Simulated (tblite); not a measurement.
Run report: C5H10Si, geometry relaxation (part 1 of 2)

The run: geometry relaxation of C5H10Si. Method and program: GFN2-xTB geometry optimisation, gas phase (tblite 0.8.0).

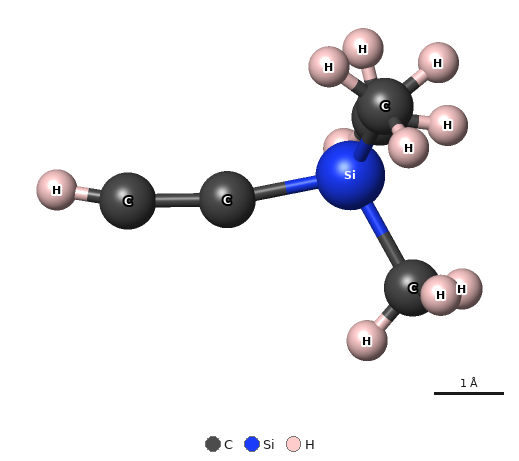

*The structure as given in the input (ball-and-stick view, seen at a tilt).*

Bond lengths as drawn: C–C 1.46 Å, C–H 1.01 to 1.06 Å and C–Si 1.80 to 1.88 Å.

**Input**
```
{"job": {"kind": "relax", "xc": "GFN2-xTB", "basis": "xTB"}, "charge": 0, "multiplicity": 1}
C     -1.503424    -2.038210    -1.365538
Si    -0.940204    -0.625135    -0.262260
C     -1.315699     0.976441    -1.102600
C      0.836654    -0.774762     0.017733
C     -1.868166    -0.745482     1.316719
C     -2.514299    -0.584935     2.610744
H     -0.752819    -2.755998    -1.393729
H     -2.353122    -2.467459    -0.974663
H     -1.710660    -1.665515    -2.308586
H     -2.330320     1.150418    -1.005304
H     -0.763213     1.727971    -0.659025
H     -1.103196     0.893892    -2.087806
H      1.354733    -0.183539    -0.676333
H      1.145702    -1.765677    -0.106809
H      1.075645    -0.454603     1.000174
H     -2.932838    -0.274471     3.528356
```

The first line tells a small driver script what to run in tblite; the rest is the geometry in Å.

Run on 1 CPU thread, shared host.

Command:
```bash
OMP_NUM_THREADS=1 python <driver script> task.json out
```

**Output**
```
step      E/eV     max force
  0    -471.48683   13.283
  1    -473.51898    8.019
  2    -473.92043    3.874
  3    -474.13874    1.704
  4    -474.20502    0.726
  5    -474.22510    0.611
  6    -474.31114    0.796
  7    -474.32383    0.400
  8    -474.32975    0.168
  9    -474.33319    0.145
 10    -474.33747    0.216
 11    -474.33996    0.130
 12    -474.34212    0.127
 13    -474.34444    0.174
 14    -474.34765    0.289
 15    -474.35124    0.284
 16    -474.35440    0.159
 17    -474.35692    0.145
 18    -474.35914    0.178
 19    -474.36101    0.163
 20    -474.36261    0.117
 21    -474.36431    0.091
 22    -474.36635    0.120
 23    -474.36849    0.173
 24    -474.36998    0.124
 25    -474.37064    0.069
 26    -474.37099    0.062
 27    -474.37145    0.096
 28    -474.37205    0.130
 29    -474.37263    0.112
 30    -474.37302    0.058
 31    -474.37327    0.037
 32    -474.37350    0.044
 33    -474.37376    0.063
 34    -474.37406    0.062
 35    -474.37446    0.060
 36    -474.37515    0.092
 37    -474.37649    0.129
 38    -474.37880    0.187
 39    -474.38160    0.203
 40    -474.38456    0.139
 41    -474.38618    0.112
 42    -474.38705    0.074
 43    -474.38837    0.139
 44    -474.38989    0.167
 45    -474.39042    0.132
 46    -474.39149    0.049
 47    -474.39170    0.038
 48    -474.39188    0.037
 49    -474.39206    0.049
 50    -474.39235    0.054
 51    -474.39268    0.105
 52    -474.39309    0.072
 53    -474.39359    0.082
 54    -474.39434    0.083
 55    -474.39550    0.135
 56    -474.39710    0.195
 57    -474.39867    0.154
 58    -474.39954    0.147
 59    -474.40050    0.130
 60    -474.40164    0.101
 61    -474.40451    0.160
 62    -474.40629    0.106
 63    -474.40836    0.075
 64    -474.41065    0.137
 65    -474.41161    0.069
 66    -474.41221    0.044
 67    -474.41258    0.051
 68    -474.41278    0.042
 69    -474.41311    0.030
 70    -474.41350    0.043
 71    -474.41409    0.045
 72    -474.41451    0.045
 73    -474.41476    0.033
 74    -474.41495    0.041
 75    -474.41523    0.047
 76    -474.41563    0.059
 77    -474.41606    0.057
 78    -474.41645    0.060
 79    -474.41684    0.048
 80    -474.41722    0.042
 81    -474.41778    0.047
 82    -474.41816    0.043
 83    -474.41840    0.040
 84    -474.41853    0.036
 85    -474.41867    0.026
 86    -474.41885    0.019
 87    -474.41897    0.022
 88    -474.41905    0.017
 89    -474.41909    0.018
 90    -474.41912    0.013
 91    -474.41914    0.013
 92    -474.41917    0.014
 93    -474.41921    0.020
 94    -474.41928    0.023
 95    -474.41935    0.021
 96    -474.41943    0.019
 97    -474.41951    0.025
 98    -474.41966    0.035
 99    -474.41989    0.041
100    -474.42016    0.037
101    -474.42040    0.038
102    -474.42060    0.028
103    -474.42075    0.033
104    -474.42091    0.029
105    -474.42102    0.024
106    -474.42104    0.040
107    -474.42113    0.018
108    -474.42116    0.020
109    -474.42121    0.015
110    -474.42125    0.016
111    -474.42131    0.020
112    -474.42137    0.023
113    -474.42146    0.023
114    -474.42157    0.023
115    -474.42170    0.036
116    -474.42184    0.034
117    -474.42204    0.062
118    -474.42226    0.039
119    -474.42244    0.030
120    -474.42258    0.020
121    -474.42267    0.018
122    -474.42272    0.018
123    -474.42277    0.013
124    -474.42278    0.008
125    -474.42279    0.005
```

**Trajectory as extended XYZ (Å, eV, eV/Å), 26 frames, from step=0 to step=125**
```
16
Properties=species:S:1:pos:R:3:forces:R:3 step=0 energy=-471.48683
C    -1.5034   -2.0382   -1.3655    0.6610   1.1050   0.8770
Si   -0.9402   -0.6251   -0.2623   -2.0130  -0.7600   0.3770
C    -1.3157    0.9764   -1.1026   -0.1960  -0.7860   1.4930
C     0.8367   -0.7748    0.0177    0.9640   0.1460   0.6250
C    -1.8682   -0.7455    1.3167   -5.8510   1.5680  11.8210
C    -2.5143   -0.5849    2.6107    5.7320  -1.1260 -11.2760
H    -0.7528   -2.7560   -1.3937    1.1640  -1.3180  -0.3240
H    -2.3531   -2.4675   -0.9747   -1.8620  -0.9940   0.6950
H    -1.7107   -1.6655   -2.3086   -0.3530   0.3920  -1.8800
H    -2.3303    1.1504   -1.0053   -1.9510   0.6980   0.1870
H    -0.7632    1.7280   -0.6590    0.8950   1.7010   0.6980
H    -1.1032    0.8939   -2.0878    0.7600   0.0020  -3.0410
H     1.3547   -0.1835   -0.6763    0.9200   0.8120  -0.8040
H     1.1457   -1.7657   -0.1068    0.6270  -1.4100  -0.0060
H     1.0756   -0.4546    1.0002    0.4750   0.2540   0.7910
H    -2.9328   -0.2745    3.5284    0.0300  -0.2850  -0.2350
16
Properties=species:S:1:pos:R:3:forces:R:3 step=5 energy=-474.22510
C    -1.5135   -2.0453   -1.3566   -0.1190  -0.0760   0.1020
Si   -1.0146   -0.6533   -0.1738    0.1400   0.0170  -0.3080
C    -1.3330    0.9780   -1.0884   -0.1300   0.0110   0.1030
C     0.8628   -0.7775    0.0357    0.0200  -0.0280   0.1400
C    -1.9252   -0.7068    1.4515    0.3340   0.0810  -0.5050
C    -2.4563   -0.5528    2.5155   -0.0360   0.2520   0.1840
H    -0.7290   -2.7947   -1.4125   -0.1590  -0.0490  -0.1000
H    -2.4102   -2.5084   -0.9692   -0.1580  -0.2770  -0.1990
H    -1.7175   -1.6672   -2.3559    0.0060  -0.1470   0.0960
H    -2.3911    1.1963   -1.0049   -0.0220   0.3460  -0.1070
H    -0.7506    1.7829   -0.6470   -0.2000   0.0640  -0.1090
H    -1.0830    0.9016   -2.1473   -0.0120   0.0500   0.2020
H     1.3877   -0.1601   -0.6927   -0.0300  -0.0920   0.1770
H     1.1801   -1.8075   -0.0971    0.1850   0.0830   0.1470
H     1.1163   -0.4449    1.0355    0.3410  -0.0410  -0.0130
H    -2.8982   -0.3274    3.4383   -0.1590  -0.1960   0.1900
16
Properties=species:S:1:pos:R:3:forces:R:3 step=10 energy=-474.33747
C    -1.5476   -2.0807   -1.3490   -0.0020  -0.0170  -0.0250
Si   -0.9990   -0.6544   -0.2068   -0.0580   0.0320   0.2050
C    -1.3662    1.0025   -1.0776    0.0210   0.0190  -0.0300
C     0.8867   -0.7856    0.0697   -0.0200   0.0040  -0.0270
C    -1.8904   -0.6557    1.4351    0.0790   0.0880  -0.0900
C    -2.4317   -0.4948    2.4977    0.0310  -0.0720  -0.0740
H    -0.7669   -2.8308   -1.4289   -0.0280  -0.0630   0.0150
H    -2.4517   -2.5797   -1.0160    0.0000   0.0380   0.0460
H    -1.7329   -1.7014   -2.3494   -0.0460  -0.0390  -0.0430
H    -2.4152    1.2812   -1.0311    0.0310  -0.0510   0.0060
H    -0.7898    1.8186   -0.6509   -0.0330  -0.0170   0.0200
H    -1.0895    0.9180   -2.1256   -0.0310   0.1040  -0.0260
H     1.3995   -0.1708   -0.6641    0.0920  -0.0160   0.0050
H     1.2347   -1.8066   -0.0545    0.0250  -0.0020   0.0370
H     1.1984   -0.4492    1.0534   -0.0620   0.0150   0.0010
H    -2.9136   -0.3978    3.4291    0.0000  -0.0230  -0.0180
16
Properties=species:S:1:pos:R:3:forces:R:3 step=15 energy=-474.35124
C    -1.5518   -2.0863   -1.3510   -0.0430  -0.0130   0.0420
Si   -0.9896   -0.6473   -0.2140    0.0780  -0.0550  -0.2680
C    -1.3632    1.0097   -1.0845   -0.0320   0.0090  -0.0140
C     0.8947   -0.7846    0.0688    0.0530  -0.0070   0.0210
C    -1.8652   -0.6076    1.4239   -0.0380  -0.0540   0.0520
C    -2.4255   -0.5165    2.4842    0.0140   0.0260  -0.0180
H    -0.7927   -2.8621   -1.4200    0.0050   0.0720  -0.0160
H    -2.4571   -2.5713   -1.0017   -0.0640   0.0550   0.0920
H    -1.7571   -1.7267   -2.3574    0.0620  -0.0280   0.0500
H    -2.4140    1.2701   -1.0314   -0.0880  -0.0180   0.0490
H    -0.8059    1.8246   -0.6344    0.0220   0.0260  -0.0030
H    -1.1031    0.9655   -2.1381    0.0770   0.0170  -0.0070
H     1.4384   -0.1833   -0.6552   -0.0030  -0.0060   0.0100
H     1.2499   -1.8059   -0.0282   -0.0320  -0.0330   0.0060
H     1.1805   -0.4413    1.0575   -0.0150   0.0510   0.0260
H    -2.9137   -0.4241    3.4127    0.0050  -0.0430  -0.0190
16
Properties=species:S:1:pos:R:3:forces:R:3 step=20 energy=-474.36261
C    -1.5676   -2.0959   -1.3431    0.0260   0.0480   0.0160
Si   -0.9710   -0.6437   -0.2497   -0.0030   0.0560   0.0770
C    -1.3686    1.0219   -1.0952    0.0240  -0.0080   0.0240
C     0.9088   -0.7855    0.0721   -0.0350   0.0120  -0.0030
C    -1.8431   -0.5891    1.4025    0.0000  -0.0980  -0.0630
C    -2.4127   -0.5275    2.4606    0.0220   0.0160  -0.0420
H    -0.8127   -2.8740   -1.4135   -0.0370  -0.0320   0.0680
H    -2.4793   -2.5466   -0.9616    0.0350   0.0170  -0.0080
H    -1.7648   -1.7559   -2.3558   -0.0570   0.0010   0.0020
H    -2.4282    1.2532   -1.0206    0.0560   0.0070  -0.0480
H    -0.8194    1.8321   -0.6237   -0.0430   0.0150   0.0040
H    -1.0962    1.0144   -2.1478   -0.0360  -0.0060   0.0250
H     1.4745   -0.1963   -0.6450   -0.0010  -0.0230   0.0070
H     1.2549   -1.8130   -0.0014   -0.0110   0.0320   0.0380
H     1.1596   -0.4210    1.0645    0.0180  -0.0150  -0.0290
H    -2.9094   -0.4601    3.3886    0.0410  -0.0240  -0.0670
16
Properties=species:S:1:pos:R:3:forces:R:3 step=25 energy=-474.37064
C    -1.5752   -2.0914   -1.3324   -0.0150  -0.0160  -0.0120
Si   -0.9518   -0.6296   -0.2727   -0.0060  -0.0360  -0.0140
C    -1.3668    1.0359   -1.0990   -0.0030   0.0080  -0.0010
C     0.9168   -0.7818    0.0761    0.0190   0.0090   0.0050
C    -1.8284   -0.6124    1.3673   -0.0130  -0.0100   0.0120
C    -2.3940   -0.5332    2.4249   -0.0180  -0.0650   0.0110
H    -0.8421   -2.8914   -1.3819    0.0000   0.0070   0.0080
H    -2.4881   -2.5157   -0.9262   -0.0140   0.0200   0.0130
H    -1.7889   -1.7789   -2.3505    0.0080  -0.0040  -0.0050
H    -2.4303    1.2414   -1.0272   -0.0140   0.0250  -0.0260
H    -0.8417    1.8501   -0.6093   -0.0080   0.0320  -0.0130
H    -1.0977    1.0498   -2.1510    0.0220   0.0010  -0.0020
H     1.5043   -0.2132   -0.6382    0.0180  -0.0100  -0.0190
H     1.2526   -1.8135    0.0344   -0.0020  -0.0040   0.0040
H     1.1497   -0.4041    1.0667    0.0350   0.0230   0.0070
H    -2.8937   -0.4991    3.3499   -0.0080   0.0220   0.0290
16
Properties=species:S:1:pos:R:3:forces:R:3 step=30 energy=-474.37302
C    -1.5806   -2.0920   -1.3313    0.0100   0.0280   0.0260
Si   -0.9484   -0.6292   -0.2770    0.0050   0.0550   0.0180
C    -1.3672    1.0419   -1.0998   -0.0020   0.0070  -0.0130
C     0.9231   -0.7778    0.0781   -0.0080  -0.0050  -0.0110
C    -1.8307   -0.6273    1.3618   -0.0020   0.0020   0.0170
C    -2.3961   -0.5587    2.4205   -0.0030   0.0020   0.0130
H    -0.8508   -2.8954   -1.3698   -0.0220  -0.0060  -0.0110
H    -2.4958   -2.5012   -0.9141   -0.0040  -0.0030  -0.0220
H    -1.7932   -1.7867   -2.3520    0.0110  -0.0170   0.0090
H    -2.4322    1.2473   -1.0409    0.0000  -0.0150  -0.0080
H    -0.8520    1.8640   -0.6112    0.0030  -0.0180   0.0070
H    -1.0895    1.0571   -2.1500    0.0240  -0.0090  -0.0020
H     1.5165   -0.2228   -0.6431   -0.0110  -0.0100  -0.0060
H     1.2509   -1.8128    0.0463    0.0040   0.0030   0.0130
H     1.1613   -0.3919    1.0655    0.0000   0.0130  -0.0300
H    -2.8905   -0.5018    3.3481   -0.0050  -0.0270   0.0000
16
Properties=species:S:1:pos:R:3:forces:R:3 step=35 energy=-474.37446
C    -1.5825   -2.0857   -1.3239   -0.0160  -0.0350  -0.0310
Si   -0.9467   -0.6197   -0.2755   -0.0120  -0.0420   0.0240
C    -1.3668    1.0471   -1.1045    0.0160  -0.0160   0.0100
C     0.9249   -0.7759    0.0756    0.0030   0.0090  -0.0010
C    -1.8306   -0.6322    1.3642    0.0170   0.0220  -0.0090
C    -2.3981   -0.5729    2.4224    0.0070   0.0200   0.0000
H    -0.8638   -2.8983   -1.3631    0.0330  -0.0040   0.0430
H    -2.5022   -2.4906   -0.9133   -0.0200   0.0150   0.0200
H    -1.7905   -1.7948   -2.3488    0.0040   0.0560  -0.0200
H    -2.4339    1.2457   -1.0541    0.0240  -0.0040  -0.0250
H    -0.8576    1.8688   -0.6093   -0.0110   0.0020  -0.0020
H    -1.0749    1.0602   -2.1512   -0.0020   0.0030   0.0110
H     1.5210   -0.2328   -0.6517   -0.0110  -0.0070  -0.0350
H     1.2504   -1.8121    0.0589   -0.0160   0.0010   0.0030
H     1.1688   -0.3768    1.0556   -0.0050   0.0190   0.0040
H    -2.8926   -0.5171    3.3497   -0.0120  -0.0390   0.0090
16
Properties=species:S:1:pos:R:3:forces:R:3 step=40 energy=-474.38456
C    -1.6050   -2.0623   -1.2930   -0.0060  -0.0050   0.0090
Si   -0.9484   -0.6020   -0.2546    0.0470   0.1300   0.0120
C    -1.3442    1.0550   -1.1240   -0.0180  -0.0020   0.0110
C     0.9329   -0.7539    0.0525   -0.0100   0.0010   0.0220
C    -1.8225   -0.6422    1.3949    0.0030   0.0510  -0.0120
C    -2.4068   -0.6409    2.4469    0.0050  -0.0640  -0.0210
H    -0.9274   -2.9088   -1.2742    0.0360  -0.0350   0.0270
H    -2.5587   -2.4021   -0.9051   -0.0670  -0.0330  -0.0110
H    -1.7538   -1.7891   -2.3323    0.0040   0.0350  -0.0330
H    -2.4168    1.2263   -1.1748    0.0420  -0.0130   0.0200
H    -0.9020    1.8981   -0.5987   -0.0270  -0.0500   0.0000
H    -0.9652    1.0711   -2.1443    0.0030  -0.0290   0.0630
H     1.5206   -0.3145   -0.7521   -0.0890  -0.0550   0.0440
H     1.2257   -1.7969    0.1466    0.0210   0.0480   0.0060
H     1.2162   -0.2516    0.9745   -0.0060  -0.0130  -0.0500
H    -2.9198   -0.6732    3.3688    0.0620   0.0330  -0.0860
16
Properties=species:S:1:pos:R:3:forces:R:3 step=45 energy=-474.39042
C    -1.6325   -2.0397   -1.2546   -0.0160  -0.0340  -0.0380
Si   -0.9412   -0.5693   -0.2458   -0.0590  -0.1150   0.0240
C    -1.3284    1.0670   -1.1392   -0.0150   0.0430  -0.0260
C     0.9360   -0.7349    0.0411    0.0990   0.0070  -0.0050
C    -1.8042   -0.6302    1.4037   -0.0490   0.0050   0.0630
C    -2.4024   -0.7316    2.4429    0.0390   0.0020  -0.0720
H    -0.9989   -2.9210   -1.1766   -0.0430   0.0700   0.0110
H    -2.6235   -2.3193   -0.9018    0.0750   0.0260  -0.0360
H    -1.7209   -1.7904   -2.3096    0.0180  -0.0290   0.0360
H    -2.3972    1.2037   -1.2830    0.0400  -0.0180   0.0130
H    -0.9601    1.9225   -0.5814   -0.0040   0.0060   0.0060
H    -0.8578    1.0865   -2.1201   -0.0300   0.0230   0.0280
H     1.5037   -0.4145   -0.8310   -0.0450  -0.0140   0.0530
H     1.2128   -1.7662    0.2469   -0.0100   0.0520   0.0310
H     1.2629   -0.1304    0.8855   -0.0290  -0.0510  -0.0760
H    -2.9234   -0.8194    3.3541    0.0300   0.0280  -0.0130
16
Properties=species:S:1:pos:R:3:forces:R:3 step=50 energy=-474.39235
C    -1.6320   -2.0428   -1.2608    0.0080   0.0160  -0.0040
Si   -0.9420   -0.5774   -0.2492    0.0120   0.0230  -0.0340
C    -1.3288    1.0670   -1.1351   -0.0060  -0.0170  -0.0050
C     0.9364   -0.7395    0.0414   -0.0020   0.0190   0.0110
C    -1.8046   -0.6222    1.3978   -0.0080  -0.0260  -0.0050
C    -2.3997   -0.7313    2.4365   -0.0160   0.0300   0.0420
H    -0.9973   -2.9190   -1.1773    0.0080  -0.0210  -0.0060
H    -2.6191   -2.3220   -0.9056   -0.0180  -0.0010  -0.0190
H    -1.7205   -1.7950   -2.3142    0.0170  -0.0180  -0.0120
H    -2.3982    1.1995   -1.2712    0.0060   0.0030   0.0140
H    -0.9590    1.9209   -0.5756   -0.0050  -0.0060   0.0080
H    -0.8678    1.0932   -2.1197   -0.0060   0.0130   0.0210
H     1.5019   -0.4107   -0.8267   -0.0040  -0.0310   0.0130
H     1.2164   -1.7674    0.2521    0.0070   0.0040  -0.0010
H     1.2546   -0.1363    0.8874   -0.0060   0.0030  -0.0250
H    -2.9155   -0.8039    3.3513    0.0130   0.0080   0.0030
16
Properties=species:S:1:pos:R:3:forces:R:3 step=55 energy=-474.39550
C    -1.6303   -2.0405   -1.2739    0.0150  -0.0800  -0.0230
Si   -0.9498   -0.5830   -0.2478   -0.0380  -0.0350   0.0720
C    -1.3297    1.0646   -1.1231   -0.0020   0.0550   0.0120
C     0.9297   -0.7441    0.0384    0.0030  -0.0060  -0.0040
C    -1.8226   -0.6392    1.3974   -0.0240   0.0020   0.0870
C    -2.4003   -0.7169    2.4504    0.0800  -0.0050  -0.1080
H    -1.0010   -2.9189   -1.1619   -0.0360  -0.0250   0.0050
H    -2.6325   -2.3130   -0.9524    0.0430   0.0220  -0.0220
H    -1.6780   -1.8095   -2.3342    0.0090   0.0260   0.0080
H    -2.3969    1.1959   -1.2701   -0.0200   0.0090   0.0030
H    -0.9683    1.9168   -0.5549   -0.0110  -0.0180   0.0190
H    -0.8564    1.1007   -2.1000    0.0030   0.0070  -0.0290
H     1.4764   -0.4427   -0.8513    0.0370  -0.0650   0.0070
H     1.2206   -1.7623    0.2877   -0.0380   0.0610  -0.0450
H     1.2614   -0.1062    0.8515   -0.0150   0.0260   0.0220
H    -2.8977   -0.7888    3.3753   -0.0060   0.0240  -0.0050
```

Run time: the GFN2-xTB geometry optimisation behind this (16 atoms in its input) took 1.7 s of wall time on one thread of Arm Neoverse V1. The machine was shared with other jobs.
